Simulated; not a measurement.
# SnSe: the cell at several levels of theory, part 3 of 4

The system is a free-standing GeS-type puckered monolayer of SnSe, a generated structure that needn't be the ground state.

Plane waves. Earlier steps stand in the parts before.

## 4. Relaxation with PBEsol

It starts from the cell of step 2.

Input file input.yaml:

```yaml
crystal:
  lattice:
    - [4.3965821065, 0.0, 0.0]
    - [0.0, 4.2943663467, 0.0]
    - [0.0, 0.0, 28.9676653036]
  atoms:
    - { symbol: Sn, position: [0.0766853646, 0.0, 0.3753259661] }
    - { symbol: Se, position: [0.5233146354, 0.5, 0.3742717365] }
    - { symbol: Sn, position: [0.5766853646, 0.5, 0.2805777735] }
    - { symbol: Se, position: [0.0233146354, 0.0, 0.2816320031] }
  periodic: [true, true, false]
kpoints:
  mp_grid: { grid: [6, 6, 1] }
hamiltonian:
  xc: pbesol
scf:
  occupations: { method: fermi_dirac, width: 0.02 }
relax:
  f_tol: 0.005
  cell: {}
output:
  write_density: true
  write_potential: true
  elf: true
  volumetric_format: npy
```

On the command line:

```
> dft run input.yaml --threads 4 --pin off --max-ram 7372MiB --backend cpu --events-out ev --progress --plain --runs-dir out
```

Output:

```text
Warning: RAYON_NUM_THREADS=4 ignored (pool sized by the plan → 4); use --threads N
Engine: dft, aarch64-unknown-linux-gnu
Pseudopotentials: kind: paw
Pseudopotential: Sn, paw, valence charge 14, recommended cutoff 420 eV (normal), Sn.paw
Pseudopotential: Se, paw, valence charge 16, recommended cutoff 420 eV (normal), Se.paw
Functional definition: PBEsol
  exchange = pbesol_x
  correlation = pbesol_c
Crystal: 4 atoms, lattice volume = 546.925 Å³
Basis set: ecut = 420 eV, 10737 PW (Γ), exchange–correlation on 60×60×400 points (8 copies of the dense FFT grid, shifted against one another)
Bands: 36, of which v1, the nominal top of the filled ones, is band 30 counted from 1 (29 counted from 0)
Symmetry: 4 space group operations
Space group: Pmn21 (ITA 31), of the structure as read, at distance tolerance 8.2e-5 Å
k-points: 16 of 36 (time reversal used)
Non-local potential: Sn, projectors of the file, l = 0: 2, l = 1: 2, l = 2: 2, l = 3: 2
Non-local potential: Se, projectors of the file, l = 0: 2, l = 1: 2, l = 2: 3, l = 3: 1
PAW form: soft (Blöchl's): semilocal exchange-correlation on the pseudo side does not see the compensation charge
PAW frozen core: Sn, regenerated for the run's functional, and the local potential with it (the file was generated under x = pbe(κ = 0.804, μ = 0.2195149727645171), c = pbe(β = 0.06672455060314922))
PAW frozen core: Se, regenerated for the run's functional, and the local potential with it (the file was generated under x = pbe(κ = 0.804, μ = 0.2195149727645171), c = pbe(β = 0.06672455060314922))
PAW one-centre angular grid: Sn, 590 points (default); XC on 64 Gauss nodes
PAW one-centre angular grid: Se, 590 points (default); XC on 64 Gauss nodes
Initial density: superposition of atomic densities (neutral atoms: chi_scale 0, normalization atom), corrected by the library's trained network
Initial wavefunctions: pseudopotential atomic-orbital guess
Functional: x = pbesol(κ = 0.804, μ = 0.12345679012345678), c = pbesol(β = 0.046)
SCF iter   1: F=—  HF=-22749.313876 eV  |F-HF|=—  |Δ(HF+E_count)|=         —  Δρ=1.26e-3  dr2=2.26e-2  ethr=1.77e-3  ⟨swp⟩=14.2  Hψ=3378  notcnv=0  defer=1
preconditioner: auto → Resta (q_TF=auto, 1.888 Å⁻¹)  ε∞=1.7  [insulator: Δε(μ)=1.476 eV  Ē_g=8.280 eV  σ=0.020 eV  W_gap=1.00  n_scr=60 (ndim 8)  ℏωp=7.1 eV  f_vac=0.759  D(μ)=0.00/eV (n_scr^D=0)  ε∞_Penn≈1.7  vacuum switching on, ρ_ref=5.0e-3 e/Å³]
SCF iter   2: F=—  HF=-22749.304188 eV  |F-HF|=—  |Δ(HF+E_count)|=   9.69e-3  Δρ=6.24e-4  dr2=3.14e-3  ethr=3.77e-5  ⟨swp⟩=4.1  Hψ=1239  notcnv=0  defer=29
SCF iter   3: F=—  HF=-22749.303928 eV  |F-HF|=—  |Δ(HF+E_count)|=   2.60e-4  Δρ=2.00e-4  dr2=6.01e-4  ethr=5.24e-6  ⟨swp⟩=2.2  Hψ=941  notcnv=0  defer=29
SCF iter   4: F=—  HF=-22749.304008 eV  |F-HF|=—  |Δ(HF+E_count)|=   8.08e-5  Δρ=7.64e-5  dr2=5.43e-5  ethr=1.00e-6  ⟨swp⟩=3.0  Hψ=831  notcnv=0  defer=29
SCF iter   5: F=—  HF=-22749.303993 eV  |F-HF|=—  |Δ(HF+E_count)|=   1.54e-5  Δρ=2.72e-5  dr2=6.72e-6  ethr=9.05e-8  ⟨swp⟩=3.8  Hψ=1254  notcnv=0  defer=29
SCF iter   6: F=—  HF=-22749.303994 eV  |F-HF|=—  |Δ(HF+E_count)|=   1.16e-6  Δρ=9.23e-6  dr2=6.71e-7  ethr=1.12e-8  ⟨swp⟩=2.9  Hψ=1084  notcnv=0  defer=29
SCF iter   7: F=—  HF=-22749.303996 eV  |F-HF|=—  |Δ(HF+E_count)|=   1.39e-6  Δρ=3.82e-6  dr2=1.64e-7  ethr=1.67e-10  ⟨swp⟩=14.7  Hψ=5456  notcnv=0
SCF iter   8: F=-22749.303996 eV  HF=-22749.303996 eV  |F-HF|=1.71e-8  |Δ(HF+E_count)|=   6.99e-8  Δρ=9.18e-7  dr2=3.67e-9  ethr=1.67e-10  ⟨swp⟩=12.3  Hψ=4086  notcnv=0
SCF 1 converged in 8 iterations: F = -22749.303996 eV  dr2 = 3.67e-9
relax step   1: F+E_penalty+E_count = -22749.30399567 eV  Δ(F+E_penalty+E_count) = +0.000e0 eV  max|allowed force component| = 2.310e-1 eV/Å  Δτ_max = 0.0000 Å  P = -1.586 N/m  Ω = 546.925 Å³  fix = [c, alpha, beta]  reactions: c +0.000 N/m  (8 SCF iters, dr2 threshold 1.00e-7 eV, accepted)
Crystal: 4 atoms, lattice volume = 527.373 Å³
Basis set: ecut = 420 eV, 10225 PW (Γ), exchange–correlation on 60×60×400 points (8 copies of the dense FFT grid, shifted against one another)
Initial density: handed on by an earlier stage of this run
Initial wavefunctions: those handed on with the density
iter 1 solved again at ethr=1.36e-5 eV; its pass at ethr=3.10e-3 eV (dr2=8.17e-3 eV) is discarded
SCF iter   1: F=—  HF=-22749.342273 eV  |F-HF|=—  |Δ(HF+E_count)|=         —  Δρ=9.86e-4  dr2=7.51e-3  ethr=1.36e-5  ⟨swp⟩=4.2  Hψ=3931  notcnv=0
preconditioner: auto → Resta (q_TF=auto, 1.899 Å⁻¹)  ε∞=1.7  [insulator: Δε(μ)=1.451 eV  Ē_g=8.537 eV  σ=0.020 eV  W_gap=1.00  n_scr=60 (ndim 8)  ℏωp=7.2 eV  f_vac=0.764  D(μ)=0.00/eV (n_scr^D=0)  ε∞_Penn≈1.7  vacuum switching on, ρ_ref=5.3e-3 e/Å³]
SCF iter   2: F=—  HF=-22749.340474 eV  |F-HF|=—  |Δ(HF+E_count)|=   1.80e-3  Δρ=5.13e-4  dr2=1.18e-3  ethr=1.25e-5  ⟨swp⟩=2.6  Hψ=817  notcnv=0
SCF iter   3: F=—  HF=-22749.340450 eV  |F-HF|=—  |Δ(HF+E_count)|=   2.40e-5  Δρ=1.70e-4  dr2=1.34e-4  ethr=1.97e-6  ⟨swp⟩=3.4  Hψ=1229  notcnv=0
SCF iter   4: F=—  HF=-22749.340375 eV  |F-HF|=—  |Δ(HF+E_count)|=   7.56e-5  Δρ=3.83e-5  dr2=8.04e-6  ethr=2.24e-7  ⟨swp⟩=2.8  Hψ=1147  notcnv=0
SCF iter   5: F=—  HF=-22749.340376 eV  |F-HF|=—  |Δ(HF+E_count)|=   1.43e-6  Δρ=1.22e-5  dr2=5.17e-7  ethr=1.34e-8  ⟨swp⟩=2.9  Hψ=1173  notcnv=0
SCF iter   6: F=-22749.340376 eV  HF=-22749.340376 eV  |F-HF|=2.43e-8  |Δ(HF+E_count)|=   3.39e-7  Δρ=3.53e-6  dr2=1.18e-7  ethr=6.67e-10  ⟨swp⟩=14.8  Hψ=5194  notcnv=0
SCF 2 converged in 6 iterations: F = -22749.340376 eV  dr2 = 1.18e-7
  Residual-converged pass: ⟨swp⟩=1.1  Hψ=641  notcnv=0  max |occ|·‖R‖ = 7.0e-9 eV (tolerance 1.0e-8 eV)  dr2=1.18e-7  dr2_onsite=1.83e-8  max |Δocc| = 1.5e-28
relax step   2: F+E_penalty+E_count = -22749.34037625 eV  Δ(F+E_penalty+E_count) = -3.638e-2 eV  max|allowed force component| = 2.325e-1 eV/Å  Δτ_max = 0.0592 Å  P = +0.011 N/m  Ω = 527.373 Å³  energy of the carried Pulay correction = +6.473e-4 eV  fix = [c, alpha, beta]  reactions: c +0.000 N/m  (6 SCF iters, dr2 threshold 4.00e-7 eV, accepted)
Crystal: 4 atoms, lattice volume = 525.819 Å³
Basis set: ecut = 420 eV, 10197 PW (Γ), exchange–correlation on 60×60×400 points (8 copies of the dense FFT grid, shifted against one another)
iter 1 solved again at ethr=3.94e-6 eV; its pass at ethr=3.10e-3 eV (dr2=2.37e-3 eV) is discarded
SCF iter   1: F=—  HF=-22749.352152 eV  |F-HF|=—  |Δ(HF+E_count)|=         —  Δρ=5.80e-4  dr2=2.56e-3  ethr=3.94e-6  ⟨swp⟩=5.1  Hψ=3579  notcnv=0  defer=1
preconditioner: auto → Resta (q_TF=auto, 1.900 Å⁻¹)  ε∞=1.7  [insulator: Δε(μ)=1.450 eV  Ē_g=8.507 eV  σ=0.020 eV  W_gap=1.00  n_scr=60 (ndim 8)  ℏωp=7.2 eV  f_vac=0.762  D(μ)=0.00/eV (n_scr^D=0)  ε∞_Penn≈1.7  vacuum switching on, ρ_ref=5.2e-3 e/Å³]
SCF iter   2: F=—  HF=-22749.351516 eV  |F-HF|=—  |Δ(HF+E_count)|=   6.36e-4  Δρ=3.07e-4  dr2=3.16e-4  ethr=3.94e-6  ⟨swp⟩=2.3  Hψ=940  notcnv=0
SCF iter   3: F=—  HF=-22749.351422 eV  |F-HF|=—  |Δ(HF+E_count)|=   9.36e-5  Δρ=1.33e-4  dr2=6.80e-5  ethr=5.26e-7  ⟨swp⟩=3.8  Hψ=1196  notcnv=0
SCF iter   4: F=—  HF=-22749.351421 eV  |F-HF|=—  |Δ(HF+E_count)|=   1.18e-6  Δρ=2.29e-5  dr2=4.02e-6  ethr=1.13e-7  ⟨swp⟩=3.6  Hψ=1072  notcnv=0
SCF iter   5: F=-22749.351421 eV  HF=-22749.351421 eV  |F-HF|=2.26e-7  |Δ(HF+E_count)|=   3.15e-7  Δρ=5.59e-6  dr2=2.72e-7  ethr=6.67e-10  ⟨swp⟩=12.6  Hψ=5632  notcnv=0
SCF 3 converged in 5 iterations: F = -22749.351421 eV  dr2 = 2.72e-7
relax step   3: F+E_penalty+E_count = -22749.35142134 eV  Δ(F+E_penalty+E_count) = -1.105e-2 eV  max|allowed force component| = 4.676e-2 eV/Å  Δτ_max = 0.0361 Å  P = -0.101 N/m  Ω = 525.819 Å³  energy of the carried Pulay correction = +6.998e-4 eV  fix = [c, alpha, beta]  reactions: c +0.000 N/m  (5 SCF iters, dr2 threshold 4.00e-7 eV, accepted)
[... 12 lines left out ...]
relax step   4: F+E_penalty+E_count = -22749.35940887 eV  Δ(F+E_penalty+E_count) = -7.988e-3 eV  max|allowed force component| = 2.081e-2 eV/Å  Δτ_max = 0.0816 Å  P = +0.050 N/m  Ω = 518.534 Å³  energy of the carried Pulay correction = +9.478e-4 eV  fix = [c, alpha, beta]  reactions: c +0.000 N/m  (7 SCF iters, dr2 threshold 1.37e-7 eV, accepted)
[... 10 lines left out ...]
relax step   5: F+E_penalty+E_count = -22749.35965374 eV  Δ(F+E_penalty+E_count) = -2.449e-4 eV  max|allowed force component| = 5.771e-3 eV/Å  Δτ_max = 0.0078 Å  P = +0.004 N/m  Ω = 519.000 Å³  energy of the carried Pulay correction = +9.318e-4 eV  fix = [c, alpha, beta]  reactions: c +0.000 N/m  (5 SCF iters, dr2 threshold 2.71e-8 eV, accepted)
[... 12 lines left out ...]
relax step   6: F+E_penalty+E_count = -22749.35973856 eV  Δ(F+E_penalty+E_count) = -8.482e-5 eV  max|allowed force component| = 1.136e-3 eV/Å  Δτ_max = 0.0093 Å  P = +0.001 N/m  Ω = 518.915 Å³  energy of the carried Pulay correction = +9.347e-4 eV  fix = [c, alpha, beta]  reactions: c +0.000 N/m  (7 SCF iters, dr2 threshold 2.08e-9 eV, accepted)
[... 12 lines left out ...]
relax step   7: F+E_penalty+E_count = -22749.35975254 eV  Δ(F+E_penalty+E_count) = -1.398e-5 eV  max|allowed force component| = 7.426e-4 eV/Å  Δτ_max = 0.0060 Å  P = -0.001 N/m  Ω = 518.920 Å³  energy of the carried Pulay correction = +9.345e-4 eV  fix = [c, alpha, beta]  reactions: c +0.000 N/m  (7 SCF iters, accepted)
Initial wavefunctions: pseudopotential atomic-orbital guess (no wavefunctions were taken with the density)
iter 1 solved again at ethr=8.42e-7 eV; its pass at ethr=3.10e-3 eV (dr2=5.05e-4 eV) is discarded
SCF iter   1: F=—  HF=-22749.358918 eV  |F-HF|=—  |Δ(HF+E_count)|=         —  Δρ=2.17e-5  dr2=3.58e-7  ethr=8.42e-7  ⟨swp⟩=5.5  Hψ=5242  notcnv=0
eigensolver tolerance schedule: the retry pair's looser diagonalisation over-reported the residual by 1409.81 of it (diagonalisation noise at 0.62 of the residual, at the tolerance the schedule requests for it); recorded, not acted on — ethr = c·dr2/N_el stays at c = 1.0e-1
SCF iter   2: F=—  HF=-22749.358855 eV  |F-HF|=—  |Δ(HF+E_count)|=   6.31e-5  Δρ=1.10e-5  dr2=1.25e-7  ethr=5.97e-10  ⟨swp⟩=4.9  Hψ=1761  notcnv=0
SCF iter   3: F=—  HF=-22749.358855 eV  |F-HF|=—  |Δ(HF+E_count)|=   2.07e-7  Δρ=3.45e-6  dr2=5.36e-8  ethr=2.08e-10  ⟨swp⟩=2.4  Hψ=910  notcnv=0
SCF iter   4: F=—  HF=-22749.358855 eV  |F-HF|=—  |Δ(HF+E_count)|=   2.04e-9  Δρ=1.18e-6  dr2=2.04e-9  ethr=8.93e-11  ⟨swp⟩=3.9  Hψ=1215  notcnv=0
SCF iter   5: F=—  HF=-22749.358855 eV  |F-HF|=—  |Δ(HF+E_count)|=   2.73e-9  Δρ=2.18e-7  dr2=5.22e-10  ethr=3.39e-12  ⟨swp⟩=3.1  Hψ=1057  notcnv=0
SCF iter   6: F=—  HF=-22749.358855 eV  |F-HF|=—  |Δ(HF+E_count)|=  4.73e-11  Δρ=8.49e-8  dr2=2.73e-11  ethr=1.00e-12  ⟨swp⟩=3.0  Hψ=975  notcnv=0
SCF iter   7: F=-22749.358855 eV  HF=-22749.358855 eV  |F-HF|=1.67e-10  |Δ(HF+E_count)|=  4.73e-11  Δρ=1.38e-8  dr2=1.23e-12  ethr=1.00e-12  ⟨swp⟩=11.1  Hψ=3418  notcnv=0
SCF 8 converged in 7 iterations: F = -22749.358855 eV  dr2 = 1.23e-12
relax step   8: F+E_penalty+E_count = -22749.35885549 eV  Δ(F+E_penalty+E_count) = +8.970e-4 eV  max|allowed force component| = 6.456e-4 eV/Å  Δτ_max = 0.0000 Å  P = -0.003 N/m  Ω = 518.920 Å³  fix = [c, alpha, beta]  reactions: c +0.000 N/m  stress off target by 8.40e-3 N/m on what of the cell is left free  SCF on the basis re-selected at this cell (its energy is not comparable with the rows above)  (7 SCF iters)
basis re-selected at this cell: Δ(F+E_penalty+E_count) = +8.970e-4 eV, ΔP = -0.002 N/m vs the last step (what re-selecting the basis moved, of the pressure what is left beyond the Pulay correction that the steps carried, after the strain that the cell walked since its last selection, with what the two solves' SCF thresholds leave and, on support functions, any second-order correction that the steps lacked; it is no measure of the basis error at this ecutwfc). This SCF's stress stands 8.40e-3 N/m from its target on what of the cell is left free (relax.cell.stress_2d_tol is 5.00e-2 N/m) and its largest allowed force component is 6.46e-4 eV/Å (relax.f_tol is 5.00e-3 eV/Å): within both
SCF converged after 7 iterations
Free energy (F): -22749.358855 eV
Harris-Foulkes:  -22749.358855 eV  (|F-HF|=1.67e-10)
Internal energy: -22749.358855 eV  (E = F + TS)
E sigma→0 (E₀):  -22749.358855 eV
Fermi energy:    -3.788261 eV
--- Per-component energies (eV) ---
  E_band       = -1739.550529
  E_kinetic    = 608.509227
  E_local      = -108471.463030  (includes V_loc(G=0)·N_el)
  E_nonlocal   = -1247.328365
  E_hartree    = 54012.277183
  E_xc         = -966.331690
  E_vxc        = -390.689666  (∫ρ·V_xc dr)
  E_paw        = -11859.318442  (= ΣΔE_a)
  E_vpaw       = -263.131991  (= ΣTr[D̂ρ^β])
  E_aug_tail   = -0.001222  (compensation charges beyond the density's cutoff)
  E_ewald      = 45171.710903
  E_core_change = 2.586580  (= ΣΔE_core)
  E_smearing   = -0.000000  (= −TS)
  E_closure    = -0.000000  (closes the sum)
  Σ components = -22749.358855   (vs F -22749.358855, Δ=0.00e0)
--- Forces (eV/Å), atoms counted from 1 ---
  atom   1  Sn    -0.00035012     0.00000000     0.00064555
  atom   2  Se     0.00035016     0.00000000    -0.00051071
  atom   3  Sn    -0.00035012     0.00000000    -0.00064555
  atom   4  Se     0.00035016     0.00000000     0.00051071
  max |Σ_I F_I| component: 8.05e-8 eV/Å
--- 2D stress c σ (N/m, compression-positive) ---
        0.002084       0.000000       0.000000
        0.000000      -0.008399       0.000000
        0.000000       0.000000       0.000000
  P = ½ c Tr σ = -0.0032 N/m
--- Band table (eV; the first three rows and the last of 16) ---
  k-point 0: bands = ["-51.7466", "-51.7465", "-51.7447", "-51.7447", "-51.7362", "-51.7361", "-51.7357", "-51.7356", "-51.7355", "-51.7354", "-25.5942", "-25.5793", "-25.5729", "-25.5712", "-25.5627", "-25.5580", "-25.5508", "-25.5508", "-25.5323", "-25.5323", "-18.0213", "-16.8772", "-10.6127", "-9.7466", "-7.8961", "-7.6703", "-7.6651", "-6.4183", "-6.4138", "-5.0976", "-2.8401", "-0.9241 (-0.9241°)", "-0.4435 (-0.4485°)", "0.1148 (-0.0068°)", "0.1676", "0.1688"]
  k-point 1: bands = ["-51.7466", "-51.7466", "-51.7447", "-51.7446", "-51.7362", "-51.7361", "-51.7357", "-51.7356", "-51.7356", "-51.7354", "-25.5900", "-25.5759", "-25.5750", "-25.5694", "-25.5670", "-25.5582", "-25.5504", "-25.5480", "-25.5344", "-25.5329", "-17.8897", "-16.8559", "-11.1000", "-10.2255", "-7.9724", "-7.4460", "-7.2316", "-6.2517", "-5.7078", "-5.1793", "-2.8003", "-1.2534 (-1.2533°)", "-0.8930 (-0.8930°)", "-0.5638 (-0.5638°)", "-0.2182", "0.1864"]
  k-point 2: bands = ["-51.7466", "-51.7466", "-51.7446", "-51.7446", "-51.7361", "-51.7361", "-51.7357", "-51.7356", "-51.7356", "-51.7355", "-25.5814", "-25.5787", "-25.5745", "-25.5688", "-25.5675", "-25.5579", "-25.5485", "-25.5433", "-25.5394", "-25.5349", "-17.5401", "-16.8834", "-11.7646", "-11.1747", "-7.6180", "-6.8420", "-6.6228", "-5.9387", "-5.3452", "-4.5278", "-2.9927", "-2.4487", "-2.2869", "-1.5662", "-1.4130", "-0.5444"]
  k-point 15: bands = ["-51.7467", "-51.7467", "-51.7445", "-51.7445", "-51.7361", "-51.7361", "-51.7357", "-51.7357", "-51.7355", "-51.7355", "-25.6019", "-25.6019", "-25.5577", "-25.5577", "-25.5540", "-25.5540", "-25.5524", "-25.5524", "-25.5328", "-25.5328", "-16.7909", "-16.7909", "-10.5743", "-10.5743", "-9.5206", "-9.5206", "-8.0128", "-8.0128", "-6.2996", "-6.2996", "-0.9267", "-0.9267", "0.0171", "0.0171", "0.8732", "0.8732"]
  ° read free of the cell's end (the report's vacuum.weakly_bound_levels)
--- Relaxed structure (7 steps of the walk, 7 accepted, 1 SCFs on fresh bases) ---
  F+E_penalty+E_count = -22749.35885549 eV   max|allowed force component| = 6.456e-4 eV/Å   (the final SCF, on the basis selected at the relaxed cell)
  cell:  # Å, volume = 518.9199 Å³
    - [4.231433080645522, 0.0, 0.0]
    - [0.0, 4.233497848502453, 0.0]
    - [0.0, 0.0, 28.9676653036]
  atoms:
    - { symbol: Sn, position: [0.05057474941832429, 4.2044836818603346e-35, 0.3741541551223254] }
    - { symbol: Se, position: [0.5494252505816757, 0.49999999999999994, 0.37465014537244806] }
    - { symbol: Sn, position: [0.5505747494183243, 0.49999999999999994, 0.28174958447767445] }
    - { symbol: Se, position: [0.04942525058167572, -4.2044836818603346e-35, 0.2812535942275518] }
```

It took 56 s on 4 threads of Arm Neoverse V1, shared host; peak memory 0.91 GiB.

The path of the relaxation:

```csv
step,energy change (meV/atom),largest force (eV/Å),area (Å²/atom)
1,0.0,0.2310,4.720
2,-9.1,0.2325,4.551
3,-11.9,0.0468,4.538
4,-13.9,0.0208,4.475
5,-13.9,0.0058,4.479
6,-13.9,0.0011,4.478
7,-13.9,0.0007,4.478
8,-13.7,0.0006,4.478
```

The table lists every geometry solved, with passes on a fresh basis, whose energies don't compare exactly with the rows above.

|  | before | after | change |
| --- | --- | --- | --- |
| a (Å) | 4.397 | 4.231 | -3.76 % |
| b (Å) | 4.294 | 4.233 | -1.42 % |
| area (Å²/atom) | 4.720 | 4.478 | -5.12 % |
| shortest distance (Å) | 2.724 | 2.691 | -1.22 % |
| thickness (Å) | 2.745 | 2.705 | -0.039 Å |

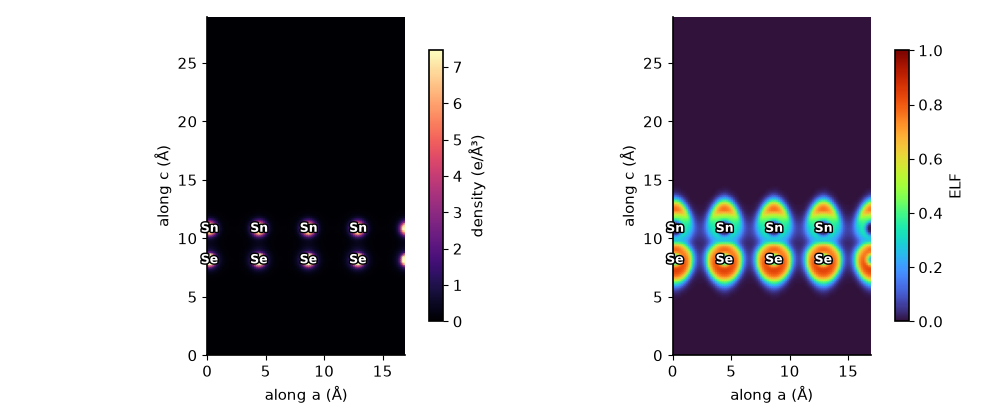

Density (left) and ELF (right) in a lattice plane of the grid's cell (edges 4.23 and 28.97 Å, at 0.000 of the third edge), which holds Sn and Se. Only atoms in the plane are labelled; the density scale stops at 7.45 e/Å³. Both are smooth fields of the valence electrons: close to the nuclei they are not physical.

Maxima of ELF outside the ion cores: 0.84 beside Se, off the lines to its neighbours, 0.9 Å from Se; 0.78 in the shell around Se, 0.9 Å from Se; 0.77 outside the outer layer, 1.7 Å from Sn.

## 5. Relaxing with LDA

Start: the result of step 2.

input.yaml, as its differences from that of step 4:

```diff
@@ -14,3 +14,3 @@
 hamiltonian:
-  xc: pbesol
+  xc: lda
 scf:
@@ -20,6 +20 @@
   cell: {}
-output:
-  write_density: true
-  write_potential: true
-  elf: true
-  volumetric_format: npy
```

On the command line:

```
> dft run input.yaml --threads 4 --pin off --max-ram 7372MiB --backend cpu --events-out ev --progress --plain --runs-dir out
```

Output, shortened:

```text
Warning: RAYON_NUM_THREADS=4 ignored (pool sized by the plan → 4); use --threads N
[...]
[... 3 set-up lines as earlier in the session ...]
Functional definition: SPW92
[...]
Crystal: 4 atoms, lattice volume = 546.925 Å³
Basis set: ecut = 420 eV, 10737 PW (Γ)
[...]
  cell:  # Å, volume = 508.5814 Å³
    - [4.188340374855643, 0.0, 0.0]
    - [0.0, 4.191843345155673, 0.0]
    - [0.0, 0.0, 28.9676653036]
  atoms:
    - { symbol: Sn, position: [0.05036587135053394, 5.605978242480447e-36, 0.37412984803032345] }
    - { symbol: Se, position: [0.549634128649466, 0.5, 0.3741137419155083] }
    - { symbol: Sn, position: [0.5503658713505338, 0.5, 0.2817738915696764] }
    - { symbol: Se, position: [0.04963412864946604, -5.605978242480447e-36, 0.2817899976844916] }
```

Wall time 48 s (4 threads of Arm Neoverse V1, shared host); peak memory 0.84 GiB.

The path of the relaxation:

| step | energy change (meV/atom) | largest force (eV/Å) | area (Å²/atom) |
| --- | --- | --- | --- |
| 1 | 0.0 | 0.3490 | 4.720 |
| 2 | -20.7 | 0.3840 | 4.465 |
| 3 | -27.1 | 0.0462 | 4.452 |
| 4 | -28.8 | 0.0371 | 4.374 |
| 5 | -29.5 | 0.0166 | 4.390 |
| 6 | -29.5 | 0.0025 | 4.389 |
| 7 | -29.5 | 0.0003 | 4.389 |
| 8 | -29.2 | 0.0005 | 4.389 |

The table lists every geometry solved, with passes on a fresh basis, whose energies don't compare exactly with the rows above.

|  | before | after | change |
| --- | --- | --- | --- |
| a (Å) | 4.397 | 4.188 | -4.74 % |
| b (Å) | 4.294 | 4.192 | -2.39 % |
| area (Å²/atom) | 4.720 | 4.389 | -7.01 % |
| shortest distance (Å) | 2.724 | 2.675 | -1.81 % |
| thickness (Å) | 2.745 | 2.675 | -0.069 Å |

(Continued in part 4 of 4.)
